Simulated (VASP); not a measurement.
Run report: Fe, workfunction calculation (part 1 of 3)

The run: workfunction calculation of Fe (slab, 16 atoms in the cell). Method and program: Kohn-Sham DFT of a periodic cell, PBEsol, VASP PAW PBE potentials, recommended (VASP 6.6.1).

The run did not end well.

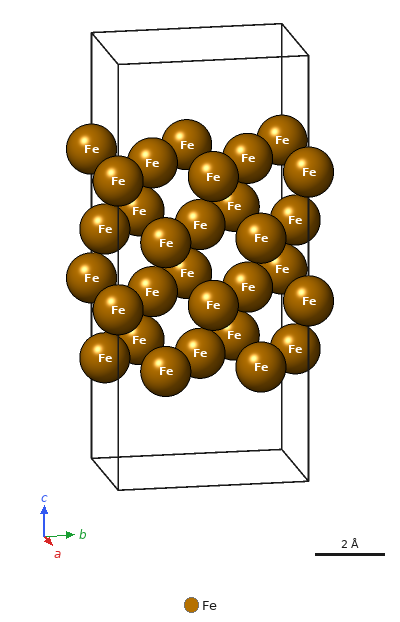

Fig. 1: The structure as given in the input (spheres-only view of the cell of the calculation, with the vacuum cut short, seen slightly off an axis).

INCAR:
```
PREC     = Accurate       # precision mode
ENCUT    = 520            # plane-wave cutoff, eV
EDIFF    = 1E-6           # SCF threshold, eV
ISMEAR   = 1              # smearing method
SIGMA    = 0.1            # smearing width, eV
LREAL    = False          # projectors in reciprocal space
LASPH    = True           # aspherical terms in the spheres
NELM     = 100            # most SCF steps
ALGO     = Fast           # electronic algorithm
ISIF     = 2              # what is computed and relaxed
LWAVE    = False          # write WAVECAR
LCHARG   = True           # write CHGCAR
ISPIN    = 2              # spin polarisation
MAGMOM   = 2.5 2.5 2.5 2.5 2.5 2.5 2.5 2.5 2.5 2.5 2.5 2.5 2.5 2.5 2.5 2.5 # initial moments
LORBIT   = 11             # projections on sites
LMAXMIX  = 4              # l up to which the mixer works
LDIPOL   = True         
IDIPOL   = 3            
DIPOL    = 0.5 0.5 0.500
GGA      = PS             # functional
LELF     = True           # ELF
LVHAR    = True         
LVACPOTAV= True         
KPAR     = 4
```

KPOINTS:
```
regular mesh
0
Gamma
  8 6 1
```

POSCAR:
```
Fe                                      
1.0
    4.0044022200      0.0000000000      0.0000000000
    0.0000000000      5.6630800000      0.0000000000
    0.0000000000      0.0000000000     30.3049639600
  Fe            
    16
Direct
     1.0000000000000000    0.7500000000000000    0.4044839492245585
     0.5000000000000000    0.5000000000000000    0.4044839492245585
     1.0000000000000000    0.2500000000000000    0.4044839492245585
     0.5000000000000000    1.0000000000000000    0.4044839492245585
     0.0000000000000000    0.5000000000000000    0.4678554690116172
     0.5000000000000000    0.2500000000000000    0.4678554690116172
     1.0000000000000000    1.0000000000000000    0.4678554690116172
     0.5000000000000000    0.7500000000000000    0.4678554690116172
     0.0000000000000000    0.2500000000000000    0.5321478209883850
     0.5000000000000000    0.0000000000000000    0.5321478209883850
     1.0000000000000000    0.7500000000000000    0.5321478209883850
     0.5000000000000000    0.5000000000000000    0.5321478209883850
     1.0000000000000000    0.0000000000000000    0.5955160507754415
     0.5000000000000000    0.7500000000000000    0.5955160507754415
     0.0000000000000000    0.5000000000000000    0.5955160507754415
     0.5000000000000000    0.2500000000000000    0.5955160507754415
```

Run as:
```bash
cat potpaw_PBE.64/Fe/POTCAR > POTCAR
mpirun -np 4 vasp_std > vasp.out
```

OSZICAR:
```
N       E                     dE             d eps       ncg     rms          rms(c)
DAV:   1     0.107585185509E+04    0.10759E+04   -0.50620E+04  7680   0.123E+03
DAV:   2    -0.754346325585E+02   -0.11513E+04   -0.10716E+04  7680   0.322E+02
DAV:   3    -0.148753982427E+03   -0.73319E+02   -0.64815E+02  8376   0.116E+02
DAV:   4    -0.152402699450E+03   -0.36487E+01   -0.35028E+01  8488   0.308E+01
DAV:   5    -0.152512457676E+03   -0.10976E+00   -0.10927E+00  9672   0.383E+00    0.462E+01
RMM:   6    -0.169063159546E+03   -0.16551E+02   -0.19292E+02  7925   0.857E+01    0.928E+01
RMM:   7    -0.173115918028E+03   -0.40528E+01   -0.72904E+01  8034   0.435E+01    0.919E+01
RMM:   8    -0.121767199880E+03    0.51349E+02   -0.25718E+01  7775   0.319E+01    0.249E+01
RMM:   9    -0.126673893498E+03   -0.49067E+01   -0.42216E+00  7904   0.111E+01    0.128E+01
RMM:  10    -0.129993151085E+03   -0.33193E+01   -0.37185E+00  8081   0.710E+00    0.827E+00
RMM:  11    -0.131790390091E+03   -0.17972E+01   -0.28224E+00  8353   0.434E+00    0.351E+00
RMM:  12    -0.132504133673E+03   -0.71374E+00   -0.65087E-01  8028   0.257E+00    0.455E+00
RMM:  13    -0.133048763089E+03   -0.54463E+00   -0.51049E-01  8684   0.189E+00    0.261E+00
RMM:  14    -0.133718814229E+03   -0.67005E+00   -0.55797E-01  9160   0.179E+00    0.115E+00
RMM:  15    -0.133939557124E+03   -0.22074E+00   -0.15369E-01  8637   0.974E-01    0.790E-01
RMM:  16    -0.134163890596E+03   -0.22433E+00   -0.14412E-01  9250   0.998E-01    0.828E-01
RMM:  17    -0.134342922084E+03   -0.17903E+00   -0.12870E-01  9266   0.651E-01    0.487E-01
RMM:  18    -0.134369008109E+03   -0.26086E-01   -0.24556E-02  8645   0.360E-01    0.442E-01
RMM:  19    -0.134380728323E+03   -0.11720E-01   -0.30743E-03  8165   0.188E-01    0.410E-01
RMM:  20    -0.134404925473E+03   -0.24197E-01   -0.49794E-03  8931   0.167E-01    0.341E-01
RMM:  21    -0.134422842541E+03   -0.17917E-01   -0.19279E-03  8646   0.114E-01    0.253E-01
RMM:  22    -0.134433922561E+03   -0.11080E-01   -0.80864E-04  8441   0.101E-01    0.305E-01
RMM:  23    -0.134447514000E+03   -0.13591E-01   -0.10444E-03  9102   0.787E-02    0.248E-01
RMM:  24    -0.134453531602E+03   -0.60176E-02   -0.17184E-04  8394   0.312E-02    0.195E-01
RMM:  25    -0.134466612444E+03   -0.13081E-01   -0.25024E-04  8829   0.377E-02    0.146E-01
RMM:  26    -0.134484310768E+03   -0.17698E-01   -0.42039E-05  8367   0.267E-02    0.127E-01
RMM:  27    -0.134487998727E+03   -0.36880E-02   -0.50376E-05  8714   0.181E-02    0.100E-01
RMM:  28    -0.134490270698E+03   -0.22720E-02   -0.39313E-04  9889   0.249E-02    0.884E-02
RMM:  29    -0.134489764970E+03    0.50573E-03   -0.66334E-06  7217   0.977E-03    0.778E-02
RMM:  30    -0.134489654001E+03    0.11097E-03   -0.18060E-06  5094   0.345E-03    0.755E-02
RMM:  31    -0.134489626052E+03    0.27949E-04   -0.17992E-06  4898   0.396E-03    0.715E-02
RMM:  32    -0.134489679579E+03   -0.53527E-04   -0.59875E-06  6670   0.848E-03    0.564E-02
RMM:  33    -0.134490282932E+03   -0.60335E-03   -0.20327E-05  8851   0.130E-02    0.295E-02
RMM:  34    -0.134490751019E+03   -0.46809E-03   -0.34007E-06  5898   0.687E-03    0.219E-02
RMM:  35    -0.134490974862E+03   -0.22384E-03   -0.47814E-06  4951   0.498E-03    0.126E-02
RMM:  36    -0.134491093200E+03   -0.11834E-03   -0.11570E-06  4632   0.279E-03    0.976E-03
RMM:  37    -0.134491113782E+03   -0.20582E-04   -0.77521E-07  4479   0.276E-03    0.505E-03
RMM:  38    -0.134491124720E+03   -0.10938E-04   -0.10432E-06  4921   0.202E-03    0.229E-03
RMM:  39    -0.134491131548E+03   -0.68276E-05   -0.27224E-07  3840   0.119E-03    0.114E-03
RMM:  40    -0.134491138464E+03   -0.69167E-05   -0.31252E-07  3606   0.107E-03    0.666E-04
RMM:  41    -0.134491143694E+03   -0.52299E-05   -0.23692E-07  2880   0.839E-04    0.260E-04
RMM:  42    -0.134491145173E+03   -0.14783E-05   -0.51986E-08  1785   0.675E-04    0.159E-04
RMM:  43    -0.134491146033E+03   -0.85984E-06   -0.27460E-08  1307   0.575E-04
   1 F= -.13449115E+03 E0= -.13448798E+03  d E =-.950252E-02  mag=    37.7927
```

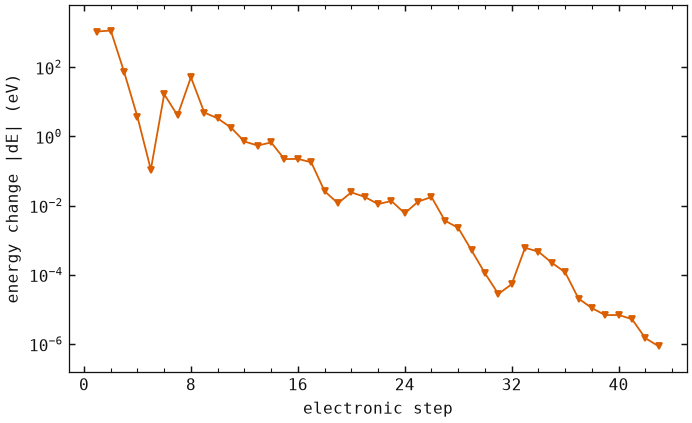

Fig. 2: Convergence of the self-consistent field: energy change |dE| against the electronic step. It takes 43 electronic steps. The density is held fixed in the first few steps, and dE rises again when its update begins.

Parts of OUTCAR:
```
PREC = Accurate
   ENCUT = 520
   EDIFF = 1E-6
   ISMEAR = 1
   LREAL = False
   LASPH = True
   NELM = 100
   ISIF = 2
   ISPIN = 2
   LORBIT = 11
   GGA = PS

 ion  position               nearest neighbor table
   1  0.000  0.750  0.404-   5 2.39   7 2.39   2 2.45   4 2.45   2 2.45   4 2.45   8 2.77   8 2.77
                             3 2.83   3 2.83
   2  0.500  0.500  0.404-   6 2.39   8 2.39   1 2.45   3 2.45   1 2.45   3 2.45   5 2.77   5 2.77
                             4 2.83   4 2.83
   3  0.000  0.250  0.404-   5 2.39   7 2.39   2 2.45   4 2.45   2 2.45   4 2.45   6 2.77   6 2.77
                             1 2.83   1 2.83
   4  0.500  0.000  0.404-   6 2.39   8 2.39   1 2.45   3 2.45   1 2.45   3 2.45   7 2.77   7 2.77
                             2 2.83   2 2.83
   5  0.000  0.500  0.468-   1 2.39   3 2.39   9 2.41  11 2.41   6 2.45   8 2.45   6 2.45   8 2.45
                             2 2.77   2 2.77  12 2.79  12 2.79   7 2.83   7 2.83
   6  0.500  0.250  0.468-   2 2.39   4 2.39  10 2.41  12 2.41   5 2.45   7 2.45   5 2.45   7 2.45
                             3 2.77   3 2.77   9 2.79   9 2.79   8 2.83   8 2.83
   7  0.000  0.000  0.468-   1 2.39   3 2.39   9 2.41  11 2.41   6 2.45   8 2.45   6 2.45   8 2.45
                             4 2.77   4 2.77  10 2.79  10 2.79   5 2.83   5 2.83
   8  0.500  0.750  0.468-   2 2.39   4 2.39  10 2.41  12 2.41   5 2.45   7 2.45   5 2.45   7 2.45
                             1 2.77   1 2.77  11 2.79  11 2.79   6 2.83   6 2.83
   9  0.000  0.250  0.532-  13 2.39  15 2.39   5 2.41   7 2.41  10 2.45  12 2.45  10 2.45  12 2.45
                            16 2.77  16 2.77   6 2.79   6 2.79  11 2.83  11 2.83
  10  0.500  0.000  0.532-  14 2.39  16 2.39   6 2.41   8 2.41   9 2.45  11 2.45   9 2.45  11 2.45
                            13 2.77  13 2.77   7 2.79   7 2.79  12 2.83  12 2.83
  11  0.000  0.750  0.532-  13 2.39  15 2.39   5 2.41   7 2.41  10 2.45  12 2.45  10 2.45  12 2.45
                            14 2.77  14 2.77   8 2.79   8 2.79   9 2.83   9 2.83
  12  0.500  0.500  0.532-  14 2.39  16 2.39   6 2.41   8 2.41   9 2.45  11 2.45   9 2.45  11 2.45
                            15 2.77  15 2.77   5 2.79   5 2.79  10 2.83  10 2.83
  13  0.000  0.000  0.596-   9 2.39  11 2.39  14 2.45  16 2.45  14 2.45  16 2.45  10 2.77  10 2.77
                            15 2.83  15 2.83
  14  0.500  0.750  0.596-  10 2.39  12 2.39  13 2.45  15 2.45  13 2.45  15 2.45  11 2.77  11 2.77
                            16 2.83  16 2.83
  15  0.000  0.500  0.596-   9 2.39  11 2.39  14 2.45  16 2.45  14 2.45  16 2.45  12 2.77  12 2.77
                            13 2.83  13 2.83
  16  0.500  0.250  0.596-  10 2.39  12 2.39  13 2.45  15 2.45  13 2.45  15 2.45   9 2.77   9 2.77
                            14 2.83  14 2.83

  LATTYP: Found a simple orthorhombic cell.
 ALAT       =     4.0044022200
 B/A-ratio  =     1.4142135802
 C/A-ratio  =     7.5679120865

  Lattice vectors:

 A1 = (   4.0044022200,   0.0000000000,   0.0000000000)
 A2 = (   0.0000000000,   5.6630800000,   0.0000000000)
 A3 = (   0.0000000000,   0.0000000000,  30.3049639600)

Analysis of symmetry for initial positions (statically):
=====================================================================
 Subroutine PRICEL returns following result:

  LATTYP: Found a base centered orthorhombic cell.
 ALAT       =     2.8315400000
 B/A-ratio  =     1.4142135446
 C/A-ratio  =    10.7026437769

  Lattice vectors:

 A1 = (  -2.0022011100,  -1.4157700000,   0.0000000000)
 A2 = (   2.0022011100,  -1.4157700000,   0.0000000000)
 A3 = (   0.0000000000,   0.0000000000,  30.3049639600)

   4 primitive cells build up your supercell.

 Routine SETGRP: Setting up the symmetry group for a
 simple orthorhombic supercell.

 Subroutine GETGRP returns: Found  8 space group operations
 (whereof  4 operations were pure point group operations)
 out of a pool of  8 trial point group operations.

The static configuration has the point symmetry C_2v.
 The point group associated with its full space group is D_2h.

Analysis of symmetry for dynamics (positions and initial velocities):
=====================================================================
 Subroutine PRICEL returns following result:

  LATTYP: Found a base centered orthorhombic cell.
 ALAT       =     2.8315400000
 B/A-ratio  =     1.4142135446
 C/A-ratio  =    10.7026437769

  Lattice vectors:

 A1 = (  -2.0022011100,  -1.4157700000,   0.0000000000)
 A2 = (   2.0022011100,  -1.4157700000,   0.0000000000)
 A3 = (   0.0000000000,   0.0000000000,  30.3049639600)

   4 primitive cells build up your supercell.

 Routine SETGRP: Setting up the symmetry group for a
 simple orthorhombic supercell.

 Subroutine GETGRP returns: Found  8 space group operations
 (whereof  4 operations were pure point group operations)
 out of a pool of  8 trial point group operations.

The dynamic configuration has the point symmetry C_2v.
 The point group associated with its full space group is D_2h.

Analysis of structural, dynamic, and magnetic symmetry:
=====================================================================
 Subroutine PRICEL returns following result:

  LATTYP: Found a base centered orthorhombic cell.
 ALAT       =     2.8315400000
 B/A-ratio  =     1.4142135446
 C/A-ratio  =    10.7026437769

  Lattice vectors:

 A1 = (  -2.0022011100,  -1.4157700000,   0.0000000000)
 A2 = (   2.0022011100,  -1.4157700000,   0.0000000000)
 A3 = (   0.0000000000,   0.0000000000,  30.3049639600)

   4 primitive cells build up your supercell.

 Routine SETGRP: Setting up the symmetry group for a
 simple orthorhombic supercell.

 Subroutine GETGRP returns: Found  8 space group operations
 (whereof  4 operations were pure point group operations)
 out of a pool of  8 trial point group operations.

The overall configuration has the point symmetry C_2v.
 The point group associated with its full space group is D_2h.

 Subroutine INISYM returns: Found  8 space group operations
 (whereof  4 operations are pure point group operations),
 and found     4 'primitive' translations

----------------------------------------------------------------------------------------

                                     Primitive cell

  volume of cell :     171.8083

  direct lattice vectors                    reciprocal lattice vectors
    -2.002201110 -1.415770000  0.000000000    -0.249725164 -0.353164709  0.000000000
     2.002201110 -1.415770000  0.000000000     0.249725164 -0.353164709  0.000000000
     0.000000000  0.000000000 30.304963960     0.000000000  0.000000000  0.032997894

  length of vectors
     2.452185551  2.452185551 30.304963960     0.432536668  0.432536668  0.032997894

  position of ions in fractional coordinates (direct lattice)
     0.500000000  0.500000000  0.404483949
     0.000000000  0.000000000  0.467855469
     0.500000000  0.500000000  0.532147821
     0.000000000  0.000000000  0.595516051

  ion indices of the primitive-cell ions
   primitive index   ion index
                 1           1
                 2           5
                 3          11
                 4          13

----------------------------------------------------------------------------------------

 KPOINTS: regular mesh

Automatic generation of k-mesh.
 Grid dimensions read from file:
 generate k-points for:    8    6    1

 Generating k-lattice:

  Cartesian coordinates                     Fractional coordinates (reciprocal lattice)
     0.031215645  0.000000000  0.000000000     0.125000000  0.000000000  0.000000000
     0.000000000  0.029430392  0.000000000     0.000000000  0.166666667  0.000000000
     0.000000000  0.000000000  0.032997894     0.000000000  0.000000000  1.000000000

  Length of vectors
     0.031215645  0.029430392  0.032997894

  Shift w.r.t. Gamma in fractional coordinates (k-lattice)
     0.000000000  0.000000000  0.000000000

 Subroutine IBZKPT returns following result:
 ===========================================

 Found     20 irreducible k-points:

 Following reciprocal coordinates:
            Coordinates               Weight
  0.000000  0.000000  0.000000      1.000000
  0.125000  0.000000  0.000000      2.000000
  0.250000  0.000000  0.000000      2.000000
  0.375000  0.000000  0.000000      2.000000
  0.500000  0.000000  0.000000      1.000000
  0.000000  0.166667  0.000000      2.000000
  0.125000  0.166667  0.000000      4.000000
  0.250000  0.166667  0.000000      4.000000
  0.375000  0.166667  0.000000      4.000000
  0.500000  0.166667  0.000000      2.000000
  0.000000  0.333333  0.000000      2.000000
  0.125000  0.333333  0.000000      4.000000
  0.250000  0.333333  0.000000      4.000000
  0.375000  0.333333  0.000000      4.000000
  0.500000  0.333333  0.000000      2.000000
  0.000000  0.500000  0.000000      1.000000
  0.125000  0.500000  0.000000      2.000000
  0.250000  0.500000  0.000000      2.000000
  0.375000  0.500000  0.000000      2.000000
  0.500000  0.500000  0.000000      1.000000
   k-points           NKPTS =     20   k-points in BZ     NKDIM =     20   number of bands    NBANDS=     96
   number of dos      NEDOS =    301   number of ions     NIONS =     16
   total plane-waves  NPLWV = 302400
   dimension x,y,z NGX =    30 NGY =   42 NGZ =  240
   dimension x,y,z NGXF=    60 NGYF=   84 NGZF=  480
   ions per type =              16
   NGX,Y,Z   is equivalent  to a cutoff of  12.45, 12.33, 13.17 a.u.
   NGXF,Y,Z  is equivalent  to a cutoff of  24.91, 24.66, 26.33 a.u.
 SYSTEM =  unknown system
   PREC   = accura    normal or accurate (medium, high low for compatibility)
   ISTART =      0    job   : 0-new  1-cont  2-samecut
   ICHARG =      2    charge: 1-file 2-atom 10-const
   ISPIN  =      2    spin polarized calculation?
   LNONCOLLINEAR =      F non collinear calculations
   LSORBIT =      F    spin-orbit coupling
   LASPH  =      T    aspherical Exc in radial PAW
   ENCUT  =  520.0 eV  38.22 Ry    6.18 a.u.   7.45 10.53 56.35*2*pi/ulx,y,z
   NELM   =    100;   NELMIN=  2; NELMDL= -5     # of ELM steps
   EDIFF  = 0.1E-05   stopping-criterion for ELM
   LREAL  =      F    real-space projection
   EDIFFG = 0.1E-04   stopping-criterion for IOM
   NSW    =      0    number of steps for IOM
   IBRION =     -1    ionic relax: 0-MD 1-quasi-New 2-CG
   NFREE  =      0    steps in history (QN), initial steepest desc. (CG)
   ISIF   =      2    stress and relaxation
   ISYM   =      2    0-nonsym 1-usesym 2-fastsym
   POTIM  = 0.5000    time-step for ionic-motion
   TEBEG  =    0.0;   TEEND  =   0.0 temperature during run
   PSTRESS=    0.0 pullay stress
   NELECT =     128.0000    total number of electrons
   NUPDOWN=      -1.0000    fix difference up-down
   EMIN   =  10.00;   EMAX   =-10.00  energy-range for DOS
   EFERMI =   0.00;   METHOD = LEGACY
   ISMEAR =     1;   SIGMA  =   0.10  broadening in eV -4-tet -1-fermi 0-gaus
   EFERMI_NEDOS =   21; number of points for ismear=-14 and -15
   IALGO  =     68    algorithm
   IMIX   =      4    mixing-type and parameters
     AMIX     =   0.40;   BMIX     =  1.00
     AMIX_MAG =   1.60;   BMIX_MAG =  1.00
  volume/ion in A,a.u.               =      42.95       289.85
  Fermi-wavevector in a.u.,A,eV,Ry     =   0.934925  1.766752 11.892645  0.874085
  Thomas-Fermi vector in A             =   2.061780
   LORBIT       =     11    0 simple, 1 ext, 2 COOP (PROOUT), +10 PAW based schemes
   GGA     = PS    functional components
   LHFCALC =     F    Hartree Fock is set to
   AEXX    =    0.0000 exact exchange contribution
   IVDW    =     0    specifies the selected vdW correction
   LEPSILON=     F    determine dielectric tensor
   LRPA    =     F    only Hartree local field effects (RPA)
```

Timing: the VASP run behind this lasted 29 min of wall time on 4 MPI ranks of Intel Xeon 6975P-C (Granite Rapids). The host was shared, so the time is rough.
